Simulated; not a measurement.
## Gap series from Au(110) / 4.0 Å vacuum / Au(110)

The current across several gaps between the same faces, first Au(110) / 4.0 Å vacuum / Au(110).

Calculated with an electronic-structure code; plane-wave DFT, PBE, PAW files; density and current solved under bias between two reservoirs (Landauer), atoms on ideal sites.

## (1) Starting point

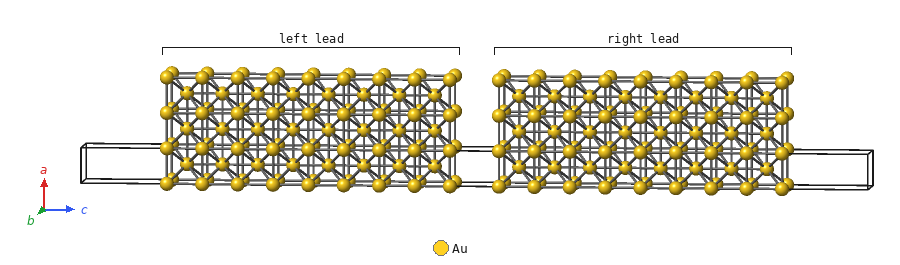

Start, viewed from the side, with the c axis across the page; gold yellow. 3×1×1 cells are drawn. Some periodic images of atoms are drawn too.

The cell holds 34 atoms: 34 Au. Cell: a = 2.884 Å, b = 4.078 Å, c = 64.140 Å, α = 90.0°, β = 90.0°, γ = 90.0°. It derives from Au. Regions: left lead, 17 atoms (17 Au); right lead, 17 atoms (17 Au). Vacuum lies along c.

## (2) Gap of 4.0 Å

The density is solved on a 7×5 mesh with one point along the slab's normal, since vacuum closes the cell; the transmission takes a finer 14×10 mesh, because tunnelling weighs small parts of the zone. The current is taken at 300 K, and the energy step of 0.036 eV resolves that Fermi function; the density is filled with the wider smearing of 0.1 eV, which the coarser mesh needs. The outer part of each lead acts as a reservoir.

File input.yaml:

```yaml
crystal:
  lattice:
    - [2.8837582304, 0.0, 0.0]
    - [0.0, 4.07825, 0.0]
    - [0.0, 0.0, 64.140131686]
  atoms:
    - { symbol: Au, position: [0.0, 0.0, 0.1091360404] }
    - { symbol: Au, position: [0.5, 0.5, 0.13161618] }
    - { symbol: Au, position: [0.0, 0.0, 0.1540963196] }
    - { symbol: Au, position: [0.5, 0.5, 0.1765764592] }
    - { symbol: Au, position: [0.0, 0.0, 0.1990565988] }
    - { symbol: Au, position: [0.5, 0.5, 0.2215367384] }
    - { symbol: Au, position: [0.0, 0.0, 0.244016878] }
    - { symbol: Au, position: [0.5, 0.5, 0.2664970177] }
    - { symbol: Au, position: [0.0, 0.0, 0.2889771573] }
    - { symbol: Au, position: [0.5, 0.5, 0.3114572969] }
    - { symbol: Au, position: [0.0, 0.0, 0.3339374365] }
    - { symbol: Au, position: [0.5, 0.5, 0.3564175761] }
    - { symbol: Au, position: [0.0, 0.0, 0.3788977157] }
    - { symbol: Au, position: [0.5, 0.5, 0.4013778553] }
    - { symbol: Au, position: [0.0, 0.0, 0.423857995] }
    - { symbol: Au, position: [0.5, 0.5, 0.4463381346] }
    - { symbol: Au, position: [0.0, 0.0, 0.4688182742] }
    - { symbol: Au, position: [0.0, 0.0, 0.5311817258] }
    - { symbol: Au, position: [0.5, 0.5, 0.5536618654] }
    - { symbol: Au, position: [0.0, 0.0, 0.576142005] }
    - { symbol: Au, position: [0.5, 0.5, 0.5986221447] }
    - { symbol: Au, position: [0.0, 0.0, 0.6211022843] }
    - { symbol: Au, position: [0.5, 0.5, 0.6435824239] }
    - { symbol: Au, position: [0.0, 0.0, 0.6660625635] }
    - { symbol: Au, position: [0.5, 0.5, 0.6885427031] }
    - { symbol: Au, position: [0.0, 0.0, 0.7110228427] }
    - { symbol: Au, position: [0.5, 0.5, 0.7335029823] }
    - { symbol: Au, position: [0.0, 0.0, 0.755983122] }
    - { symbol: Au, position: [0.5, 0.5, 0.7784632616] }
    - { symbol: Au, position: [0.0, 0.0, 0.8009434012] }
    - { symbol: Au, position: [0.5, 0.5, 0.8234235408] }
    - { symbol: Au, position: [0.0, 0.0, 0.8459036804] }
    - { symbol: Au, position: [0.5, 0.5, 0.86838382] }
    - { symbol: Au, position: [0.0, 0.0, 0.8908639596] }
kpoints:
  mp_grid: { grid: [7, 5, 1] }
hamiltonian:
  xc: pbe
scf:
  occupations: { method: fermi_dirac, width: 0.1 }
  max_iter: 80
output:
  current_voltage:
    leads: [[7, 9], [24, 26]]
    bias: [0.4, 0.8]
    kmesh: [14, 10]
    de: 0.036
    electrode_ends: [16, 17]
  write_potential: true
  write_density: true
  volumetric_format: npy
  elf: true
```

Launch:

```console
$ dft run input.yaml --threads 4 --pin off --max-ram 15360MiB --backend cpu --events-out ev --progress --plain --runs-dir out
```

Numbers of over 12 decimals in the logs are rounded to 6 here.

What it wrote:

```text
Engine: dft, aarch64-unknown-linux-gnu
Pseudopotentials: kind: paw
Pseudopotential: Au, paw, valence charge 19, recommended cutoff 420 eV (normal), Au.paw
Functional definition: PBE
  parameter kappa = 0.804
  parameter beta = 0.066725
  exchange = pbe_x(kappa = kappa, mu = beta*pi^2/3)
  correlation = pbe_c(beta = beta)
Crystal: 34 atoms, lattice volume = 754.332 Å³
Basis set: ecut = 420 eV, 14743 PW (Γ)
Bands: 388, of which v1, the nominal top of the filled ones, is band 323 counted from 1 (322 counted from 0)
Symmetry: 8 space group operations
Space group: Pmmm (ITA 47), of the structure as read, at distance tolerance 9.1e-5 Å
k-points: 12 of 35
Non-local potential: Au, projectors of the file, l = 0: 3, l = 1: 2, l = 2: 2, l = 3: 1
PAW form: soft (Blöchl's): semilocal exchange-correlation on the pseudo side does not see the compensation charge
PAW one-centre angular grid: Au, 590 points (default); XC on 64 Gauss nodes
Initial density: superposition of atomic densities (neutral atoms: chi_scale 0, normalization atom), corrected by the library's trained network
Initial wavefunctions: pseudopotential atomic-orbital guess
Functional: x = pbe(κ = 0.804, μ = 0.219515), c = pbe(β = 0.066725)
SCF iter   1: F=—  HF=-447074.224496 eV  |F-HF|=—  |Δ(HF+E_count)|=         —  Δρ=4.02e-3  dr2=8.83e0  ethr=1.77e-3  ⟨swp⟩=5.9  Hψ=17252  notcnv=0  defer=327
preconditioner: auto → LDOS  [metal: Δε(μ)=0.007 eV  Ē_g=9.969 eV  σ=0.100 eV  W_gap=0.02  n_scr=206 (ndim 8)  ℏωp=26.1 eV  f_vac=0.212  D(μ)=8.41/eV (n_scr^D=28)  β→1.0]
SCF iter   2: F=—  HF=-447074.072970 eV  |F-HF|=—  |Δ(HF+E_count)|=   1.52e-1  Δρ=1.65e-3  dr2=2.39e-1  ethr=1.37e-3  ⟨swp⟩=1.4  Hψ=5377  notcnv=0  defer=448
SCF iter   3: F=—  HF=-447074.063690 eV  |F-HF|=—  |Δ(HF+E_count)|=   9.28e-3  Δρ=5.00e-4  dr2=8.19e-3  ethr=3.69e-5  ⟨swp⟩=2.0  Hψ=5142  notcnv=0  defer=473
SCF iter   4: F=—  HF=-447074.063081 eV  |F-HF|=—  |Δ(HF+E_count)|=   6.09e-4  Δρ=1.40e-4  dr2=2.90e-4  ethr=1.27e-6  ⟨swp⟩=2.4  Hψ=6426  notcnv=0  defer=473
SCF iter   5: F=—  HF=-447074.063055 eV  |F-HF|=—  |Δ(HF+E_count)|=   2.64e-5  Δρ=4.38e-5  dr2=2.87e-5  ethr=4.49e-8  ⟨swp⟩=3.1  Hψ=8431  notcnv=0  defer=473
SCF iter   6: F=—  HF=-447074.064185 eV  |F-HF|=—  |Δ(HF+E_count)|=   1.13e-3  Δρ=1.26e-5  dr2=1.70e-6  ethr=4.45e-9  ⟨swp⟩=2.3  Hψ=7306  notcnv=0  defer=471
SCF iter   7: F=—  HF=-447074.064186 eV  |F-HF|=—  |Δ(HF+E_count)|=   6.47e-7  Δρ=4.33e-6  dr2=2.16e-7  ethr=2.63e-10  ⟨swp⟩=2.9  Hψ=7570  notcnv=0  defer=471
SCF iter   8: F=-447074.064186 eV  HF=-447074.064186 eV  |F-HF|=1.51e-9  |Δ(HF+E_count)|=   5.79e-8  Δρ=1.39e-6  dr2=2.71e-8  ethr=1.55e-11  ⟨swp⟩=13.9  Hψ=21876  notcnv=0
SCF 1 converged in 8 iterations: F = -447074.064186 eV  dr2 = 2.71e-8
  greatest PAW one-centre occupation: 1.000 electrons in one spin orbital (limit 2), on the Au atom at site 32 (counted from 0), in its partial waves of l = 0
bias +0 V, iteration  1: dr2 1.68e-1 eV, mean Fermi level 14.6787 eV
bias +0 V, iteration  2: dr2 1.20e-2 eV, mean Fermi level 14.6772 eV
bias +0 V, iteration  3: dr2 4.72e-4 eV, mean Fermi level 14.6795 eV
bias +0 V, iteration  4: dr2 9.20e-6 eV, mean Fermi level 14.6795 eV
bias +0 V, iteration  5: dr2 1.24e-6 eV, mean Fermi level 14.6796 eV
bias +0 V, iteration  6: dr2 8.10e-8 eV, mean Fermi level 14.6797 eV
bias +0.4 V, iteration  1: dr2 3.12e1 eV, mean Fermi level 14.6808 eV
bias +0.4 V, iteration  2: dr2 2.75e0 eV, mean Fermi level 14.6773 eV
bias +0.4 V, iteration  3: dr2 1.26e-1 eV, mean Fermi level 14.6806 eV
bias +0.4 V, iteration  4: dr2 1.76e-3 eV, mean Fermi level 14.6802 eV
bias +0.4 V, iteration  5: dr2 4.13e-5 eV, mean Fermi level 14.6801 eV
bias +0.4 V, iteration  6: dr2 6.00e-6 eV, mean Fermi level 14.6802 eV
bias +0.4 V, iteration  7: dr2 1.69e-6 eV, mean Fermi level 14.6802 eV
bias +0.4 V, iteration  8: dr2 8.09e-8 eV, mean Fermi level 14.6802 eV
bias +0.8 V, iteration  1: dr2 9.56e-3 eV, mean Fermi level 14.6790 eV
bias +0.8 V, iteration  2: dr2 1.31e-3 eV, mean Fermi level 14.6776 eV
bias +0.8 V, iteration  3: dr2 1.93e-4 eV, mean Fermi level 14.6776 eV
bias +0.8 V, iteration  4: dr2 9.63e-6 eV, mean Fermi level 14.6775 eV
bias +0.8 V, iteration  5: dr2 3.37e-7 eV, mean Fermi level 14.6775 eV
bias +0.8 V, iteration  6: dr2 8.72e-8 eV, mean Fermi level 14.6774 eV
transmission: 136 of 1344 steps passed
transmission: 272 of 1344 steps passed
[...]
transmission: 1392 of 1392 steps passed
WARN: The output density's exchange-correlation potential varies sharply where the density is thin. Do not read a vacuum level from v_tot or v_xc, or from such a field of the output density. On a cell that repeats whose density bears no net charge and no dipole along the vacuum's axis use v_es (v_loc + v_h of the components); under efield.dipole_correction with no amplitude use v_es + v_field, which holds any externa [...]
SCF converged after 8 iterations
Free energy (F): -447074.064186 eV
Harris-Foulkes:  -447074.064186 eV  (|F-HF|=1.51e-9)
Internal energy: -447073.786613 eV  (E = F + TS)
E sigma→0 (E₀):  -447073.925399 eV
Entropy (-TS):   -0.277573 eV (-8.164 meV/atom)
Fermi energy:    14.662302 eV
--- Per-component energies (eV) ---
  E_band       = -10822.794540
  E_kinetic    = 20574.308389
  E_local      = -1162668.864497  (includes V_loc(G=0)·N_el)
  E_nonlocal   = 2526.862560
  E_hartree    = 575200.437270
  E_xc         = -7753.333863
  E_vxc        = -9359.151514  (∫ρ·V_xc dr)
  E_paw        = -330031.331758  (= ΣΔE_a)
  E_vpaw       = -12296.844436  (= ΣTr[D̂ρ^β])
  E_aug_tail   = 0.050447  (compensation charges beyond the density's cutoff)
  E_ewald      = 455078.084839
  E_smearing   = -0.277573  (= −TS)
  E_closure    = -0.000000  (closes the sum)
  Σ components = -447074.064186   (vs F -447074.064186, Δ=0.00e0)
--- Band table (eV; the first three rows and the last of 12) ---
  k-point 0: bands = [... 319 lower, 13.0829, 13.1934, 13.4068, 13.8424, 14.0753, 14.5915, 14.8387, 15.4601, ... 61 higher]
  k-point 1: bands = [... 319 lower, 12.9674, 13.1154, 13.3112, 13.7306, 13.7674, 13.8556, 14.0705, 14.4216, ... 61 higher]
  k-point 2: bands = [... 319 lower, 12.8346, 12.8819, 12.9189, 12.9189, 12.9213, 12.9227, 12.9232, 12.9547, ... 61 higher]
  k-point 11: bands = [... 319 lower, 15.6041, 16.0270, 16.0554, 16.1464, 16.2052, 16.6830, 16.7239, 16.7373, ... 61 higher]
--- Current–voltage curve ---
  leads      : [7, 9] from 7.00 to 30.07 and [24, 26] from 34.07 to 57.14 Å, reservoirs outside 21.68 and 42.46
  electrodes : end at 30.07 and 34.07 Å
  density    : 405 bands, filled at a thermal energy of 1.000e-1 eV; current at 300 K
  bias (V)   current (A)   every other point   every other energy   edges, levels   drop (V)   electrons moved   misfit (meV)   iterations
        +0      0.0000e0            0.0000e0             0.0000e0        0.0000e0     +0.000            0.00e0           91.6   6
      +0.4     8.2160e-6           8.0291e-6            8.1962e-6       8.9951e-8     +0.331           9.43e-3           95.8   8
      +0.8     1.6230e-5           1.5980e-5            1.6238e-5      2.7674e-10     +0.670           1.94e-2           99.7   6
  At 0 V the conductance is 2.0852e-5 S, 1.7730e14 S/m².
```

Elapsed: 17 min, on 4 threads of Arm Neoverse V2, shared host; peak memory 9.1 GiB.

This step gave:

```
free energy                               : -447074.0642 eV
energy at zero smearing                   : -447073.9254 eV
Fermi energy                              : 14.66 eV
conductance at 0 V                        : 1.77e14 S/m²
conductance at 0 V per cell               : 0.2691 G₀
current at 0.4 V                          : 8.22e-6 A
voltage drop at 0.4 V                     : 0.3313 V
current at 0.8 V                          : 1.62e-5 A
voltage drop at 0.8 V                     : 0.6698 V
cell area                                 : 11.76 Å²
I/V at the lowest positive bias, per cell : 0.2651 G₀
```

Cell area 11.761 Å². Current through one cell, I against bias:

```tsv
bias (V)	current through one cell, I (μA)
0.000	0
0.400	8.22
0.800	16.2
```

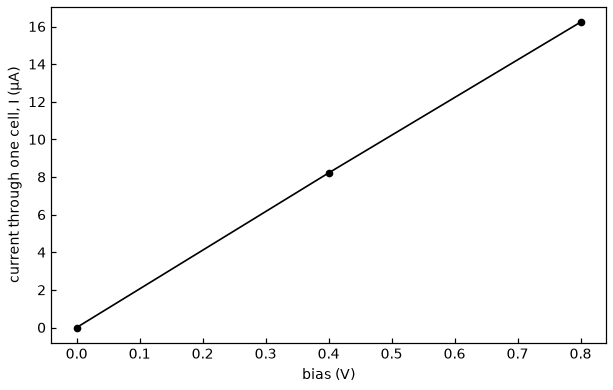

Current through one cell, I, plotted against bias.

Curves for up to five of the biases; the window between the two Fermi levels is ±V/2. Table of transmission per spin, zone mean by energy, zero at the mean Fermi level; read off at these points:

```tsv
energy (eV)	0 V	0.4 V	0.8 V
-0.684	-	-	0.224
-0.576	-	-	0.222
-0.468	-	0.237	0.218
-0.360	-	0.253	0.247
-0.252	0.247	0.257	0.252
-0.216	0.257	0.253	0.249
-0.144	0.245	0.253	0.258
-0.036	0.278	0.267	0.264
0.000	0.257	0.271	0.261
0.036	0.272	0.271	0.258
0.072	0.281	0.281	0.265
0.144	0.281	0.279	0.262
0.180	0.287	0.279	0.281
0.252	0.276	0.302	0.278
0.360	-	0.294	0.287
0.468	-	0.300	0.297
0.576	-	-	0.301
0.684	-	-	0.312
```

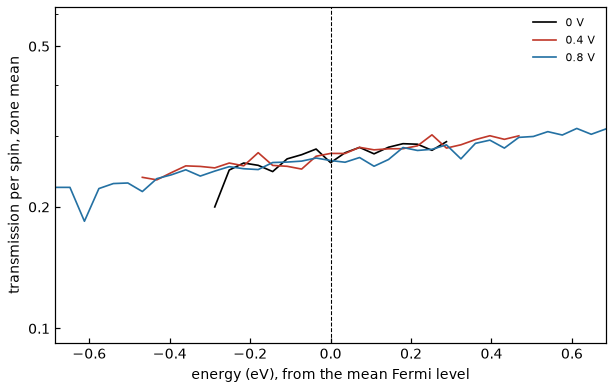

Transmission per spin, zone mean, plotted against energy.

Open channels of the leads at 0 V, zone mean against energy, zero at the Fermi level:

```tsv
energy (eV)	channels left	channels right
-0.288	1.29	1.29
-0.252	1.36	1.36
-0.216	1.36	1.36
-0.180	1.38	1.38
-0.144	1.39	1.39
-0.108	1.42	1.42
-0.072	1.42	1.42
-0.036	1.42	1.42
0.000	1.45	1.45
0.036	1.42	1.42
0.072	1.42	1.42
0.108	1.42	1.42
0.144	1.42	1.42
0.180	1.44	1.44
0.216	1.42	1.42
0.252	1.41	1.41
0.288	1.44	1.44
```

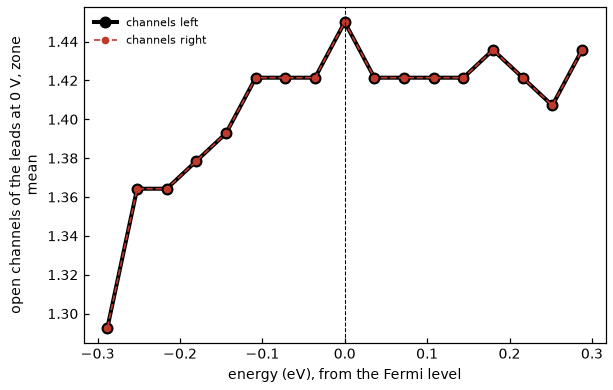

Open channels of the leads at 0 V, zone mean, plotted against energy.

The Hartree potential energy less that at 0 V, planar mean by z:

```tsv
z (Å)	0.4 V (eV)	0.8 V (eV)
0	-0.00513	-0.00724
5	0.166	0.336
10	0.192	0.384
15	0.178	0.356
20	0.172	0.343
25	0.164	0.333
30	0.159	0.327
35	-0.146	-0.296
40	-0.164	-0.334
45	-0.167	-0.340
50	-0.184	-0.373
55	-0.193	-0.390
60	-0.148	-0.293
```

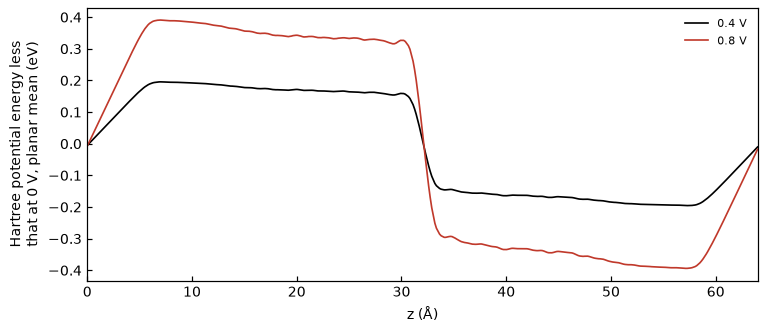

Hartree potential energy less that at 0 V, planar mean, plotted against z.

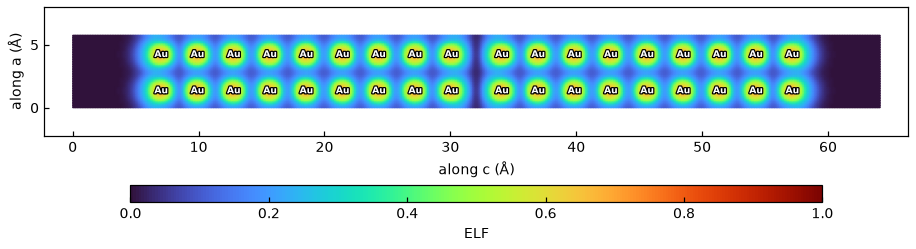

ELF in the ca plane at fractional y = 0.000, with atoms of Au within 0.2 Å of it. It is the smooth field of the valence electrons, not physical close to the nuclei. The map starts off the cell's origin, so that atoms lie inside it.

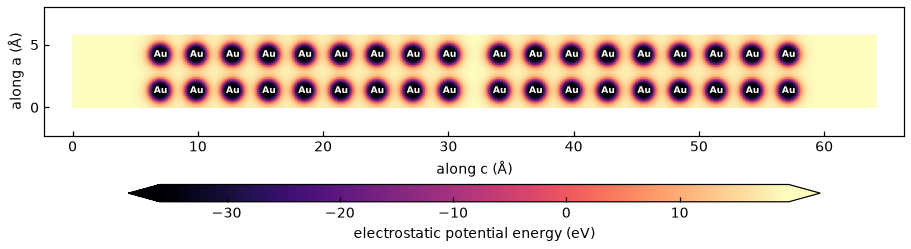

Electrostatic potential energy in the ca plane at fractional y = 0.000, with atoms of Au within 0.2 Å of it. With pseudopotentials it is smooth inside the atoms' cores, unlike the true potential. The map starts off the cell's origin, so that atoms lie inside it.

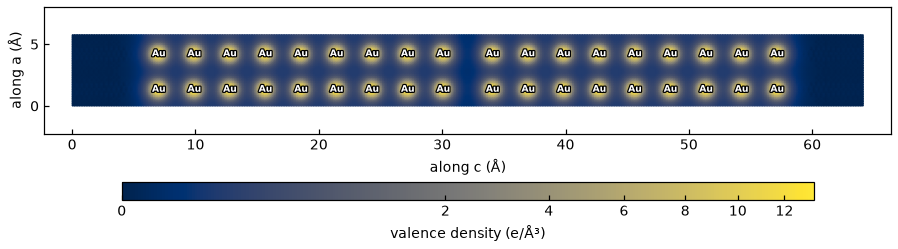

Valence density in the ca plane at fractional y = 0.000, with atoms of Au within 0.2 Å of it. It is the smooth field of the valence electrons, not physical close to the nuclei. The map starts off the cell's origin, so that atoms lie inside it. The colour scale is stretched toward low values.

I/V at 0.4 V is 0.2651 G0 per cell.

By hand: at 0.8 V the transmission averages 0.262 per spin between −V/2 and V/2, so I ≈ G0 T V = 7.748×10⁻⁵ S × 0.262 × 0.8 V = 1.6e-5 A, against 1.6e-5 A from the program's sum.

(Part 1 of 2 ends here.)

[Logs are printed without paths, hosts, clocks, repeated set-up lines and the standing remarks that a program may print on its own settings, such as how far it seeks lower states.]

[Hosts, paths, dates, database ids (printed as entryN), source tags and the programs' standing remarks are cut or masked in the printed files.]
